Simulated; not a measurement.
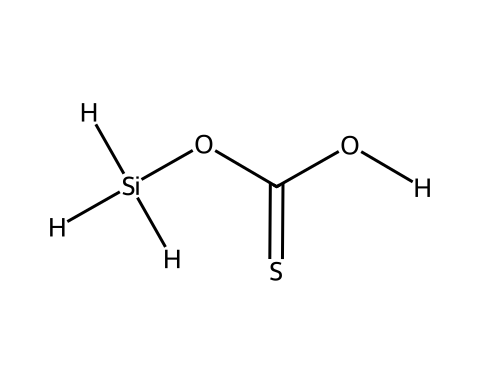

Structural formula above. The computed structure is the end point of a PBE-D4/def2-SVP optimisation. No frequency run is at hand to confirm it as a minimum.

What does the molecule look like in three dimensions?

It has 9 atoms: 1 carbon, 4 hydrogen, 2 oxygen, 1 sulfur and 1 silicon (CH₄O₂SSi). Its SMILES string is `OC(=S)O[SiH3]`. It has no ring. Among its groups: Si–H bond, Si–O bond. The point group is Cs. Coordination: 2 O bent; 1 C trigonal planar; 1 Si tetrahedral.

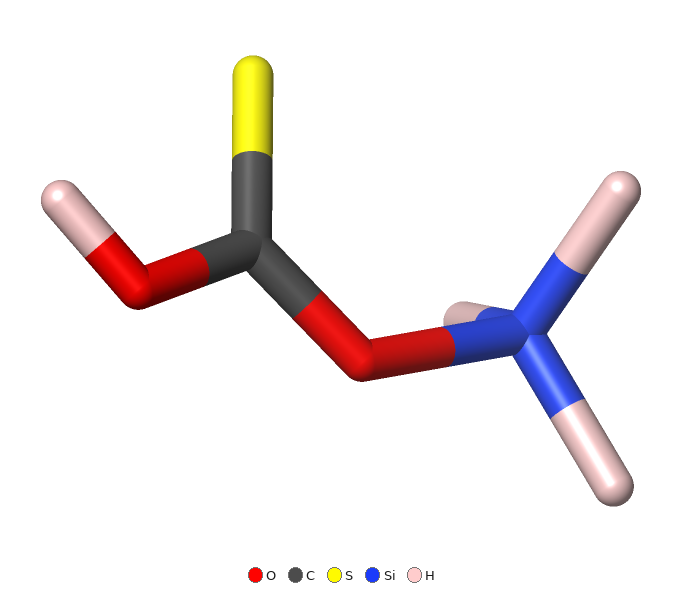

Cost: the calculation behind this (9 atoms in its input) took 14 s on 4 threads of Arm Neoverse V1. The host was shared with other jobs. The program was a development build.
